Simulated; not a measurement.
**C$_{2}$H$_{9}$Cl$_{2}$NSi$_{3}$: density, localisation and related maps**

Input file:

```
crystal:
  periodic: [false, false, false]
  atoms:
    - { symbol: Si, position_ang: [-1.108148, -0.148816, -1.056431] }
    - { symbol: Cl, position_ang: [-0.721774, 0.090446, 0.986883] }
    - { symbol: Cl, position_ang: [-0.330111, -1.979053, -1.709543] }
    - { symbol: Si, position_ang: [-3.311528, -0.107457, -1.408221] }
    - { symbol: Si, position_ang: [-0.15347, 1.515969, -2.19548] }
    - { symbol: H, position_ang: [-3.851287, 1.181683, -0.951705] }
    - { symbol: H, position_ang: [-3.576266, -0.271524, -2.845102] }
    - { symbol: H, position_ang: [-3.94535, -1.202694, -0.659677] }
    - { symbol: H, position_ang: [-0.70699, 2.798032, -1.735525] }
    - { symbol: H, position_ang: [1.298716, 1.493055, -1.966955] }
    - { symbol: H, position_ang: [-0.431963, 1.344843, -3.628932] }
    - { symbol: "N", position_ang: [-1.652664, -0.486007, -3.936067] }
    - { symbol: C, position_ang: [-1.866263, -0.618278, -5.06567] }
    - { symbol: C, position_ang: [-2.136334, -0.785517, -6.493918] }
    - { symbol: H, position_ang: [-1.340294, -0.284364, -7.082154] }
    - { symbol: H, position_ang: [-3.11868, -0.332549, -6.740234] }
    - { symbol: H, position_ang: [-2.154907, -1.866506, -6.74286] }
basis:
  gaussian: { orbitals: def2-SVP }
hamiltonian:
  xc: pbe
relax:
  f_tol: 0.004
  max_steps: 300
output:
  orbitals: {}
```

Launched as:

```sh
dft run input.yaml --threads 4 --pin off --max-ram 10240MiB --backend cpu --events-out ev --progress --plain --runs-dir out
```

The fields are those of the relaxed geometry.

At this geometry the atoms fall into two loosely joined parts.

These are results of an electronic-structure code, DFT PBE, Gaussian basis def2-SVP, not measurements.

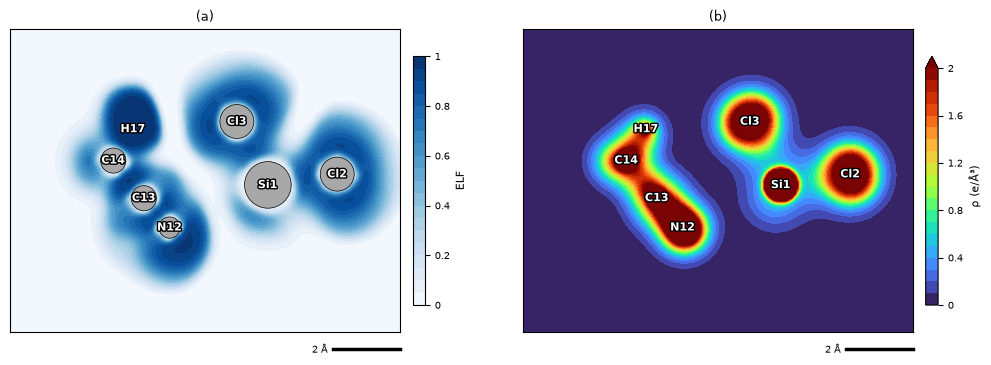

Figure 1. (a) electron localisation function; (b) total electron density on the plane of atoms C13, C14 and H17. Grey discs cover the atomic cores in the ELF map.

Interpret the plot.

The section cuts through Si, Cl, N, C and H sites.
C–N (1.17 Å): the density is about 3.4 e/Å³ at the midpoint; the ELF peaks at about 0.85 between the atoms; a multiple bond.
C–C (1.45 Å): ρ is about 1.8 e/Å³ halfway; the ELF peaks at about 0.95 between the atoms (a covalent bond).
Si–Cl (2.11 Å): ρ at the midpoint is about 0.78 e/Å³; the ELF peaks at about 0.85 between the atoms, as expected for a polar covalent bond.
C–H (1.11 Å): ρ is about 1.9 e/Å³ halfway; the ELF climbs to about 1 towards the hydrogen, as it does in any bond to H (a covalent bond by its length).
The ELF also peaks beside N12, Cl2 and Cl3, away from the bonds: lone-pair regions.

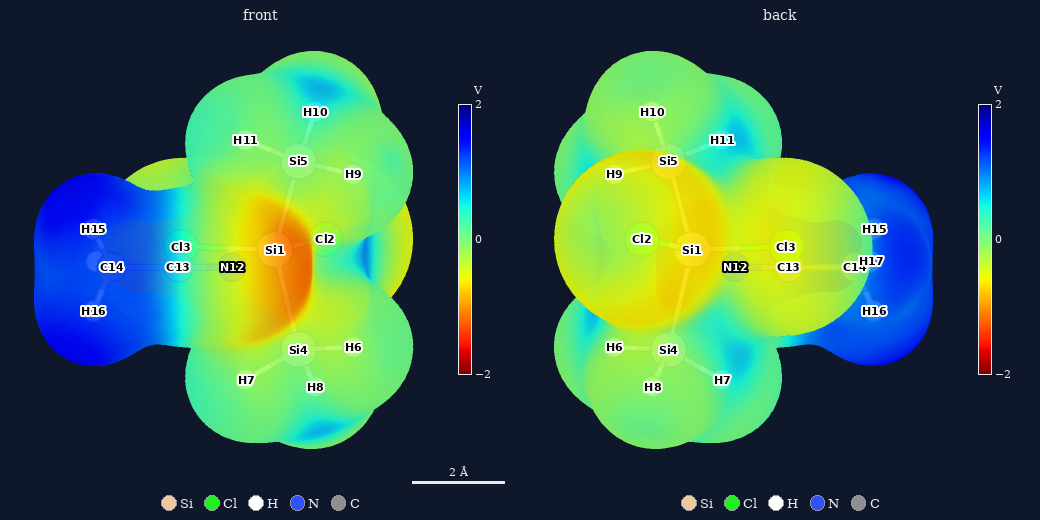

Figure 2. The electrostatic potential painted on the density surface at 0.002 e/bohr³, seen from the front and from behind; the colour scale runs from red (negative) to blue (positive).

Where is the surface potential most negative and most positive?

The most negative region (about −1.2 V, or −28 kcal/mol for a unit charge) lies over N12, the most positive (about +1.6 V, or +37 kcal/mol for a unit charge) over H15 and H16. N12 is a likely acceptor of a hydrogen bond.

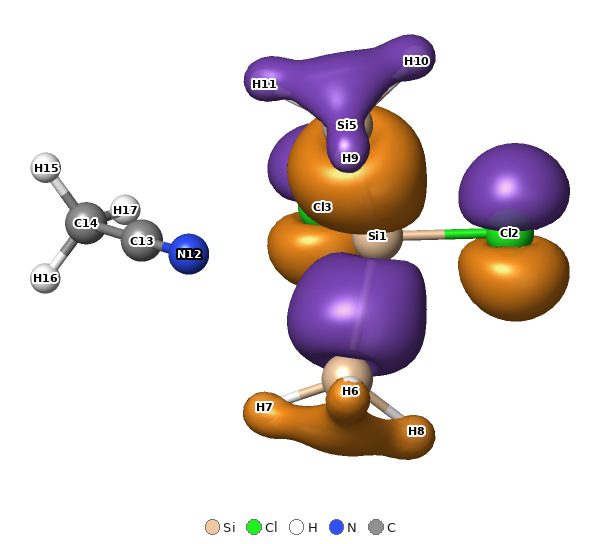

Figure 3. The HOMO at ±0.1 Å⁻³ᐟ² (orange and purple are the two phases), seen at a tilt.

Describe this orbital and give its energy.

It lies mainly on Cl2 (about 20 %), Si1 (about 20 %), Si4 (about 15 %), Si5 (about 15 %) and Cl3 (about 15 %). Its energy is −6.32 eV.

Run time: the PBE relaxation behind this (17 atoms in its input) took 2 min on 4 threads of Intel Xeon Platinum 8259CL (Skylake/Cascade Lake), with a peak memory of 0.31 GiB. The host was shared with other jobs. The program was a development build.
